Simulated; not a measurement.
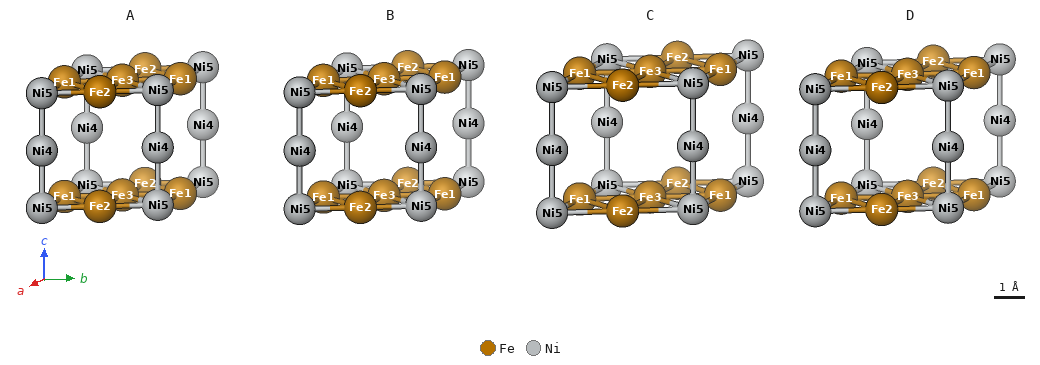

4 geometries from one relaxation of crystalline Fe3Ni2 (a generated structure, set up in P6/mmm) (coarse preliminary run), in shuffled order. The picture is a ball-and-stick view of the cell of the calculation, seen slightly off an axis.

Method: DFT PBE, scalar-relativistic, plane waves, PAW. (plane-wave cutoff 420 eV; k-point mesh 6 × 6 × 4; occupations gaussian; smearing width 0.1 eV; collinear spin; cell and atoms relaxed; force threshold 0.04 eV/Å; at most 70 steps)

### Put them in the order of the run, from the start to the converged end.

A, B, D, C. They are steps 0, 1, 3, 8, at +2034 meV per atom, +1101 meV per atom, +232 meV per atom relative to the last. After 6 accepted moves (8 points after the start) the energy has fallen by 2034 meV per atom. All forces vanish by symmetry, so only the cell relaxes. The pressure goes from 136.85 to 0.37 GPa. At 2 points the geometry stayed and the basis and grid were re-selected for the new cell (energy shift of 133 meV per atom at most each time). The atoms keep their places relative to the cell (all moves are under 0.005 Å). The drawn cell changes as follows: a = b 3.939 → 4.786 Å (+21.5 %), c 3.957 → 4.339 Å (+9.7 %); the volume changes by +61.9 %. Near-neighbour distances that change, for instance: Fe1–Ni5 1.970 → 2.393 Å, Fe1–Fe2 1.970 → 2.393 Å, Ni4–Ni5 1.979 → 2.170 Å. The space group stays P6/mmm (No. 191). The program noted that the starting moments weren't kept.

Limits of the set-up: the k-point mesh is coarse for a cell with partly filled bands.

Cost: the PBE cell relaxation behind this (5 atoms in its input) took 6.5 min of wall time on one thread of Intel Xeon at 2.7 GHz, with a peak memory of 0.64 GiB. The command was `dft run input.yaml --threads 1 --pin off --max-ram 2560MiB --backend cpu --events-out ev --progress --plain --runs-dir out`. The host was shared with other jobs. The program was a development build.
